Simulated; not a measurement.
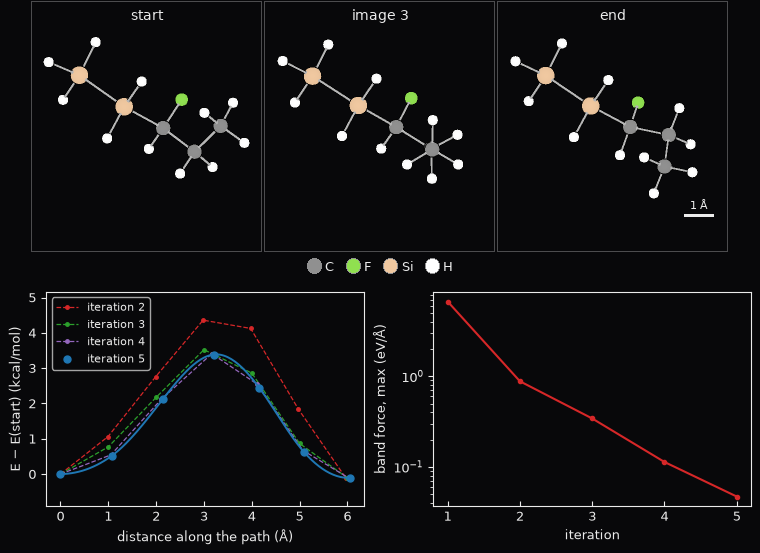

A search for the minimum-energy path of C₃H₁₁FSi₂ by the nudged elastic band. Images are numbered from 0 (start) to 6 (end). The plot follows the band through its iterations. The picture is a ball-and-stick view, seen from a free direction.

Level of theory: RKS CAM-B3LYP/STO-3G. Settings: 5 movable images; climbing image; force threshold 0.05 eV/Å; iteration limit 53; starting path through a guess of the saddle point.

**Judge this run.**

The result is final at these settings. The band converged in 5 iterations. The largest component of the band force went from 6.7 to 0.047 eV/Å. The climbing image converged on the top of the path. Its vibrational analysis gives one imaginary mode (104i cm⁻¹), as a transition state must have. The first iteration put the highest image at 47.53 kcal/mol. The highest point, image 3, lies 3.39 kcal/mol above the start and 3.49 kcal/mol above the end; the end is at −0.11 kcal/mol relative to the start.

Limits of the set-up: STO-3G is a minimal basis, so the numbers are rough.

The run took 2.1 min on 1 thread of Arm Neoverse V2, on a shared host, peak memory 0.23 GiB.
